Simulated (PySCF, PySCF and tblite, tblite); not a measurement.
**C7H10O: conformers and averaged spectra**

Which conformers does C7H10O (`O=C(C1CC1)C1CC1`) populate, and what do their averaged NMR parameters look like?

Programs: PySCF 2.14.0 with density-fitted response routines of our own, and tblite 0.8.0. All values are computed, except where a source is named. Atoms count from 0 throughout.

## 1. The molecule as given

18 atoms, charge 0, multiplicity 1; geometry from: MMFF94s geometry.

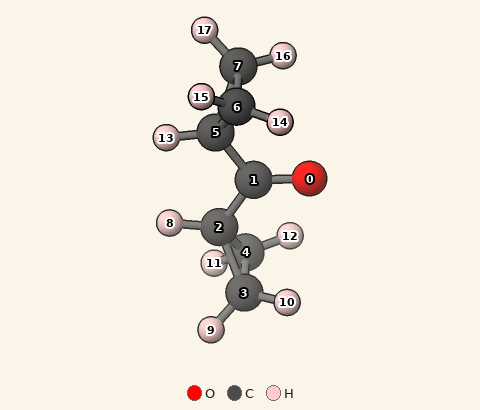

The starting geometry (oxygen red, carbon dark grey, hydrogen pink), atoms numbered.

## 2. GFN2-xTB relaxation, conformer 1

The job: settings as JSON, then the geometry in Å.

```
{"job": {"xc": "GFN2-xTB", "basis": "xTB", "kind": "relax"}, "charge": 0, "multiplicity": 1}
O      0.298900     1.376200    -0.708000
C      0.059500     0.311800    -0.168700
C     -1.309700    -0.240700    -0.042400
C     -2.316600     0.000200    -1.165900
C     -2.487700     0.698200     0.163800
C      1.153900    -0.518000     0.425300
C      2.517000    -0.551700    -0.238100
C      2.352100     0.158100     1.083100
H     -1.385600    -1.198300     0.461800
H     -3.008100    -0.810000    -1.393800
H     -2.011200     0.584300    -2.014000
H     -3.294400     0.375600     0.809500
H     -2.298600     1.768900     0.192300
H      0.837000    -1.446900     0.883800
H      2.673500     0.063200    -1.115900
H      3.051600    -1.494100    -0.228300
H      2.393100     1.240900     1.079100
H      2.766800    -0.311500     1.964700
```

The run is started by

```sh
OMP_NUM_THREADS=1 python ens_run.py task.json out
```

One launch serves the whole session.

What it wrote:

```text
step      E/eV     max force
  0    -655.66688    1.053
  1    -655.69568    0.424
  2    -655.70480    0.240
  3    -655.70904    0.159
  4    -655.71082    0.123
  5    -655.71480    0.189
  6    -655.72074    0.297
  7    -655.72514    0.222
  8    -655.72776    0.115
  9    -655.72939    0.097
 10    -655.73083    0.153
 11    -655.73182    0.126
 12    -655.73233    0.060
 13    -655.73267    0.059
 14    -655.73307    0.076
 15    -655.73354    0.076
 16    -655.73404    0.063
 17    -655.73460    0.076
 18    -655.73528    0.074
 19    -655.73608    0.103
 20    -655.73687    0.089
 21    -655.73749    0.048
 22    -655.73795    0.070
 23    -655.73833    0.063
 24    -655.73863    0.045
 25    -655.73881    0.034
 26    -655.73881    0.034
 27    -655.73888    0.024
 28    -655.73897    0.024
 29    -655.73899    0.026
 30    -655.73903    0.019
 31    -655.73906    0.015
 32    -655.73908    0.010
 33    -655.73909    0.014
 34    -655.73910    0.012
 35    -655.73910    0.005
 36    -655.73911    0.004
```

Gain 0.072 eV; displacement 0.07 Å root mean square.

GFN2-xTB relaxation, conformer 2:

The job: settings as JSON, then the geometry in Å.

```
{"job": {"xc": "GFN2-xTB", "basis": "xTB", "kind": "relax"}, "charge": 0, "multiplicity": 1}
O     -0.750000    -1.978000     0.508200
C     -0.172300    -0.928700     0.242700
C      1.303900    -0.982700    -0.026900
C      2.239600     0.119700     0.400700
C      1.950500    -0.085500    -1.045000
C     -0.898700     0.370400     0.218200
C     -2.319100     0.430200    -0.281000
C     -2.025500     0.627600     1.187500
H      1.693300    -1.995300     0.028900
H      3.211000    -0.189500     0.783500
H      1.843300     0.991500     0.899100
H      2.727600    -0.519800    -1.668900
H      1.353700     0.663800    -1.557200
H     -0.281200     1.236600    -0.018000
H     -2.802600    -0.490600    -0.574200
H     -2.625200     1.291600    -0.845500
H     -2.317000    -0.168800     1.867300
H     -2.140000     1.613800     1.595200
```

What it wrote:

```text
step      E/eV     max force
  0    -655.64202    1.134
  1    -655.66734    1.127
  2    -655.67981    0.251
  3    -655.68408    0.172
  4    -655.68783    0.142
  5    -655.69117    0.140
  6    -655.69488    0.161
  7    -655.69778    0.140
  8    -655.69986    0.088
  9    -655.70168    0.109
 10    -655.70346    0.095
 11    -655.70487    0.086
 12    -655.70574    0.063
 13    -655.70629    0.056
 14    -655.70681    0.054
 15    -655.70736    0.061
 16    -655.70785    0.052
 17    -655.70820    0.038
 18    -655.70820    0.038
 19    -655.70834    0.031
 20    -655.70858    0.042
 21    -655.70862    0.038
 22    -655.70868    0.026
 23    -655.70878    0.019
 24    -655.70882    0.022
 25    -655.70888    0.017
 26    -655.70890    0.010
 27    -655.70892    0.011
 28    -655.70894    0.011
 29    -655.70895    0.009
 30    -655.70896    0.008
 31    -655.70897    0.006
 32    -655.70898    0.006
 33    -655.70899    0.006
 34    -655.70899    0.006
 35    -655.70900    0.006
 36    -655.70900    0.006
 37    -655.70901    0.006
 38    -655.70901    0.005
 39    -655.70901    0.005
 40    -655.70902    0.003
```

The energy fell by 0.067 eV, and the atoms moved 0.05 Å (root mean square).

## 3. Shieldings, conformer 1: PBE0/pcSseg-1 in chloroform

The job: settings as JSON, then the geometry in Å.

```
{"job": {"xc": "PBE0", "basis": "pcSseg-1", "solvent": "chloroform", "kind": "nmr", "pop": true}, "charge": 0, "multiplicity": 1}
O      0.280758     1.338542    -0.685099
C      0.057736     0.275804    -0.142866
C     -1.314210    -0.278874    -0.023102
C     -2.282633     0.008445    -1.148905
C     -2.450150     0.704798     0.149749
C      1.138390    -0.555100     0.445284
C      2.487204    -0.530141    -0.238649
C      2.316780     0.168020     1.058691
H     -1.396339    -1.233682     0.478435
H     -2.975587    -0.771725    -1.424206
H     -1.893420     0.579331    -1.978128
H     -3.262573     0.421649     0.801221
H     -2.174227     1.747068     0.199661
H      0.824366    -1.482989     0.903939
H      2.559198     0.075852    -1.128924
H      3.047513    -1.451762    -0.273986
H      2.272832     1.246407     1.046129
H      2.755603    -0.255326     1.949100
```

What it wrote:

```text
coarse grid: 14888 points
cycle   1  E = -347.3143824224  dE =  1.374e+00  |g| = 7.730e-01  |ddm| = 3.747e+00
cycle   2  E = -347.0324845625  dE =  2.819e-01  |g| = 1.448e+00  |ddm| = 1.997e+00
cycle   3  E = -347.4285597653  dE = -3.961e-01  |g| = 1.558e-01  |ddm| = 1.495e+00
cycle   4  E = -347.4339081894  dE = -5.348e-03  |g| = 5.244e-02  |ddm| = 1.710e-01
cycle   5  E = -347.4345284613  dE = -6.203e-04  |g| = 9.138e-03  |ddm| = 4.694e-02
cycle   6  E = -347.4345453433  dE = -1.688e-05  |g| = 3.650e-03  |ddm| = 1.102e-02
cycle   7  E = -347.4345483723  dE = -3.029e-06  |g| = 6.678e-04  |ddm| = 4.108e-03
final grid: 143384 points
cycle   8  E = -347.4930911405  dE = -3.667e-05  |g| = 1.282e-02  |ddm| = 4.346e-02
cycle   9  E = -347.4930257899  dE =  6.535e-05  |g| = 2.258e-02  |ddm| = 2.881e-02
cycle  10  E = -347.4931256718  dE = -9.988e-05  |g| = 2.557e-03  |ddm| = 1.877e-02
cycle  11  E = -347.4931270085  dE = -1.337e-06  |g| = 1.880e-04  |ddm| = 1.974e-03
cycle  12  E = -347.4931270135  dE = -5.004e-09  |g| = 1.321e-04  |ddm| = 3.107e-04
cycle  13  E = -347.4931270178  dE = -4.244e-09  |g| = 1.682e-05  |ddm| = 1.465e-04
cycle  14  E = -347.4931270178  dE = -5.616e-11  |g| = 5.565e-06  |ddm| = 1.759e-05
converged SCF energy = -347.4931270178

GIAO shielding tensors (ppm)
atom      isotropic    diamagn.    paramagn.     s11        s22        s33       span
  0 O     -178.260     403.876    -582.136   -646.637   -318.877    430.735   1077.372
  1 C      -35.326     245.372    -280.699   -112.946    -96.695    103.661    216.607
  2 C      161.893     251.920     -90.027    123.348    145.698    216.633     93.285
  3 C      172.008     253.054     -81.046    143.962    174.000    198.062     54.099
  4 C      171.965     253.044     -81.079    143.868    173.987    198.040     54.171
  5 C      161.889     251.922     -90.032    123.352    145.702    216.614     93.261
  6 C      172.009     253.045     -81.036    143.966    173.999    198.062     54.097
  7 C      171.989     253.044     -81.054    143.903    173.988    198.077     54.173
  8 H       29.396      33.694      -4.298     23.127     29.436     35.624     12.498
  9 H       30.649      30.007       0.642     25.056     26.188     40.703     15.647
 10 H       30.673      31.411      -0.738     25.308     28.334     38.377     13.068
 11 H       30.648      30.010       0.638     25.058     26.187     40.699     15.641
 12 H       30.677      31.412      -0.736     25.316     28.337     38.377     13.061
 13 H       29.394      33.693      -4.300     23.126     29.435     35.619     12.493
 14 H       30.673      31.408      -0.735     25.310     28.332     38.379     13.068
 15 H       30.649      30.006       0.643     25.057     26.188     40.702     15.645
 16 H       30.675      31.411      -0.736     25.312     28.336     38.378     13.066
 17 H       30.648      30.010       0.639     25.059     26.186     40.701     15.642
```

It took 21 s on 1 thread of Arm Neoverse V2, shared host; peak memory 0.94 GiB.

Key values: HOMO -7.35 eV, LUMO -0.52 eV; dipole 3.42 D.

## 4. Shieldings, conformer 2: PBE0/pcSseg-1 in chloroform

The job: settings as JSON, then the geometry in Å.

```
{"job": {"xc": "PBE0", "basis": "pcSseg-1", "solvent": "chloroform", "kind": "nmr", "pop": false}, "charge": 0, "multiplicity": 1}
O     -0.800038    -1.937731     0.509556
C     -0.186881    -0.921204     0.253726
C      1.271139    -0.976051    -0.025570
C      2.213637     0.121213     0.405920
C      1.928837    -0.072908    -1.040578
C     -0.858737     0.401419     0.210423
C     -2.292877     0.425238    -0.270223
C     -2.006171     0.617721     1.172311
H      1.646423    -1.991103     0.036477
H      3.176047    -0.181722     0.789165
H      1.799467     0.979708     0.911565
H      2.693196    -0.510720    -1.664212
H      1.313919     0.648785    -1.555614
H     -0.244396     1.257611    -0.025862
H     -2.708493    -0.522647    -0.576431
H     -2.608463     1.269569    -0.864042
H     -2.228099    -0.200205     1.840703
H     -2.117269     1.599345     1.607343
```

What it wrote:

```text
coarse grid: 14888 points
cycle   1  E = -347.3104720937  dE =  1.377e+00  |g| = 7.745e-01  |ddm| = 3.776e+00
cycle   2  E = -347.0328295979  dE =  2.776e-01  |g| = 1.444e+00  |ddm| = 2.114e+00
cycle   3  E = -347.4247353914  dE = -3.919e-01  |g| = 1.598e-01  |ddm| = 1.596e+00
cycle   4  E = -347.4303896542  dE = -5.654e-03  |g| = 5.280e-02  |ddm| = 1.778e-01
cycle   5  E = -347.4310185412  dE = -6.289e-04  |g| = 9.519e-03  |ddm| = 4.982e-02
cycle   6  E = -347.4310372234  dE = -1.868e-05  |g| = 3.623e-03  |ddm| = 1.143e-02
cycle   7  E = -347.4310401161  dE = -2.893e-06  |g| = 6.858e-04  |ddm| = 4.307e-03
final grid: 143384 points
cycle   8  E = -347.4906697171  dE = -4.698e-05  |g| = 1.336e-02  |ddm| = 4.218e-02
cycle   9  E = -347.4905963469  dE =  7.337e-05  |g| = 2.369e-02  |ddm| = 3.050e-02
cycle  10  E = -347.4907075313  dE = -1.112e-04  |g| = 2.700e-03  |ddm| = 2.059e-02
cycle  11  E = -347.4907089983  dE = -1.467e-06  |g| = 2.276e-04  |ddm| = 2.118e-03
cycle  12  E = -347.4907090071  dE = -8.818e-09  |g| = 1.315e-04  |ddm| = 3.536e-04
cycle  13  E = -347.4907090112  dE = -4.080e-09  |g| = 2.183e-05  |ddm| = 1.491e-04
cycle  14  E = -347.4907090113  dE = -1.028e-10  |g| = 6.173e-06  |ddm| = 2.718e-05
converged SCF energy = -347.4907090113

GIAO shielding tensors (ppm)
atom      isotropic    diamagn.    paramagn.     s11        s22        s33       span
  0 O     -230.735     402.545    -633.280   -717.508   -347.397    372.700   1090.209
  1 C      -32.385     245.045    -277.430   -104.532    -92.244     99.621    204.152
  2 C      158.589     252.710     -94.120    107.239    140.005    228.525    121.286
  3 C      178.217     253.945     -75.728    151.306    176.267    207.077     55.770
  4 C      178.216     253.323     -75.107    151.300    176.287    207.060     55.759
  5 C      172.111     252.723     -80.612    129.145    170.067    217.121     87.976
  6 C      172.921     252.429     -79.508    145.041    174.674    199.048     54.007
  7 C      172.869     253.051     -80.182    144.920    174.660    199.027     54.107
  8 H       29.863      31.808      -1.945     23.225     27.768     38.598     15.373
  9 H       30.603      29.809       0.794     24.635     25.906     41.269     16.634
 10 H       30.487      32.043      -1.556     24.275     29.096     38.090     13.815
 11 H       30.604      29.837       0.766     24.636     25.905     41.270     16.633
 12 H       30.488      32.076      -1.588     24.277     29.096     38.091     13.814
 13 H       30.414      34.367      -3.952     22.621     31.967     36.655     14.035
 14 H       30.768      31.285      -0.517     25.417     28.054     38.832     13.415
 15 H       30.811      30.301       0.509     25.020     26.546     40.865     15.845
 16 H       30.772      31.303      -0.531     25.427     28.057     38.832     13.406
 17 H       30.808      30.299       0.510     25.021     26.544     40.861     15.840
```

It took 20 s on 1 thread of Arm Neoverse V2, shared host; peak memory 1 GiB.

In short: HOMO -7.29 eV, LUMO -0.42 eV; dipole 3.97 D.

## 5. Couplings, conformer 1: B3LYP/6-31G*+pcJ-1

The job: settings as JSON, then the geometry in Å.

```
{"job": {"xc": "B3LYP", "basis": {"default": "6-31G*", "H": "pcJ-1"}, "nuclei": ["H", "F", "P", "Si", "B"], "kind": "j"}, "charge": 0, "multiplicity": 1}
O      0.280758     1.338542    -0.685099
C      0.057736     0.275804    -0.142866
C     -1.314210    -0.278874    -0.023102
C     -2.282633     0.008445    -1.148905
C     -2.450150     0.704798     0.149749
C      1.138390    -0.555100     0.445284
C      2.487204    -0.530141    -0.238649
C      2.316780     0.168020     1.058691
H     -1.396339    -1.233682     0.478435
H     -2.975587    -0.771725    -1.424206
H     -1.893420     0.579331    -1.978128
H     -3.262573     0.421649     0.801221
H     -2.174227     1.747068     0.199661
H      0.824366    -1.482989     0.903939
H      2.559198     0.075852    -1.128924
H      3.047513    -1.451762    -0.273986
H      2.272832     1.246407     1.046129
H      2.755603    -0.255326     1.949100
```

What it wrote:

```text
coarse grid: 14888 points
cycle   1  E = -347.8486765803  dE =  1.340e+00  |g| = 8.586e-01  |ddm| = 3.765e+00
cycle   2  E = -347.3244350384  dE =  5.242e-01  |g| = 1.813e+00  |ddm| = 2.731e+00
cycle   3  E = -347.9933723458  dE = -6.689e-01  |g| = 2.372e-01  |ddm| = 2.165e+00
cycle   4  E = -348.0064765796  dE = -1.310e-02  |g| = 7.500e-02  |ddm| = 2.962e-01
cycle   5  E = -348.0077722483  dE = -1.296e-03  |g| = 1.320e-02  |ddm| = 7.422e-02
cycle   6  E = -348.0078085847  dE = -3.634e-05  |g| = 5.324e-03  |ddm| = 1.856e-02
cycle   7  E = -348.0078156403  dE = -7.056e-06  |g| = 1.107e-03  |ddm| = 7.028e-03
final grid: 143384 points
cycle   8  E = -347.9422205309  dE = -4.920e-05  |g| = 8.345e-03  |ddm| = 2.857e-02
cycle   9  E = -347.9421960597  dE =  2.447e-05  |g| = 1.357e-02  |ddm| = 1.921e-02
cycle  10  E = -347.9422364846  dE = -4.042e-05  |g| = 2.971e-03  |ddm| = 1.328e-02
cycle  11  E = -347.9422382334  dE = -1.749e-06  |g| = 2.194e-04  |ddm| = 2.661e-03
cycle  12  E = -347.9422382402  dE = -6.809e-09  |g| = 1.348e-04  |ddm| = 3.402e-04
cycle  13  E = -347.9422382448  dE = -4.572e-09  |g| = 2.326e-05  |ddm| = 1.722e-04
cycle  14  E = -347.9422382449  dE = -1.244e-10  |g| = 7.397e-06  |ddm| = 2.712e-05
converged SCF energy = -347.9422382449

Indirect spin-spin couplings (Hz)
  i      j    bonds     total        FC       PSO       DSO        SD
  8 H    9 H    3      8.721     8.682     0.199    -0.159         -
  8 H   10 H    3      4.133     4.923     1.823    -2.613         -
  8 H   11 H    3      8.730     8.691     0.198    -0.159         -
  8 H   12 H    3      4.131     4.921     1.823    -2.613         -
  8 H   13 H    4      0.981     0.180    -1.706     2.507         -
  8 H   14 H    5     -0.350    -0.050     0.623    -0.923         -
  8 H   15 H    5     -0.192    -0.057     0.336    -0.471         -
  8 H   16 H    5     -0.351    -0.050     0.623    -0.924         -
  8 H   17 H    5     -0.192    -0.057     0.337    -0.472         -
  9 H   10 H    2     -5.435    -4.777     2.307    -2.965         -
  9 H   11 H    3      9.854     9.968     0.407    -0.521         -
  9 H   12 H    3      6.764     7.666     1.901    -2.803         -
  9 H   13 H    5     -0.192    -0.057     0.337    -0.472         -
  9 H   14 H    6     -0.187     0.002     0.403    -0.591         -
  9 H   15 H    6     -0.164     0.024     0.415    -0.603         -
  9 H   16 H    6     -0.223     0.064     0.658    -0.945         -
  9 H   17 H    6     -0.256    -0.005     0.601    -0.852         -
 10 H   11 H    3      6.762     7.664     1.901    -2.803         -
 10 H   12 H    3     10.797    10.772     0.146    -0.120         -
 10 H   13 H    5     -0.351    -0.050     0.624    -0.924         -
 10 H   15 H    6     -0.187     0.002     0.403    -0.592         -
 10 H   16 H    6     -0.200    -0.025     0.393    -0.568         -
 10 H   17 H    6     -0.223     0.064     0.658    -0.945         -
 11 H   12 H    2     -5.433    -4.776     2.307    -2.964         -
 11 H   13 H    5     -0.192    -0.057     0.335    -0.470         -
 11 H   14 H    6     -0.223     0.064     0.658    -0.945         -
 11 H   15 H    6     -0.256    -0.005     0.601    -0.852         -
 11 H   16 H    6     -0.187     0.002     0.402    -0.590         -
 11 H   17 H    6     -0.164     0.024     0.414    -0.601         -
 12 H   13 H    5     -0.350    -0.050     0.622    -0.922         -
 12 H   14 H    6     -0.201    -0.026     0.394    -0.569         -
 12 H   15 H    6     -0.223     0.064     0.658    -0.945         -
 12 H   17 H    6     -0.187     0.002     0.401    -0.589         -
 13 H   14 H    3      4.139     4.929     1.823    -2.614         -
 13 H   15 H    3      8.722     8.683     0.200    -0.161         -
 13 H   16 H    3      4.133     4.923     1.822    -2.613         -
 13 H   17 H    3      8.729     8.690     0.199    -0.160         -
 14 H   15 H    2     -5.439    -4.782     2.307    -2.965         -
 14 H   16 H    3     10.802    10.776     0.145    -0.119         -
 14 H   17 H    3      6.756     7.657     1.901    -2.802         -
 15 H   16 H    3      6.762     7.663     1.901    -2.803         -
 15 H   17 H    3      9.853     9.967     0.407    -0.521         -
 16 H   17 H    2     -5.420    -4.762     2.307    -2.965         -
```

Run time: 28 s. Hardware: 1 thread of Arm Neoverse V2, shared host; peak memory 1 GiB.

In short: HOMO -6.65 eV, LUMO -0.36 eV; dipole 2.58 D.

(Part 1 of 2 ends here.)
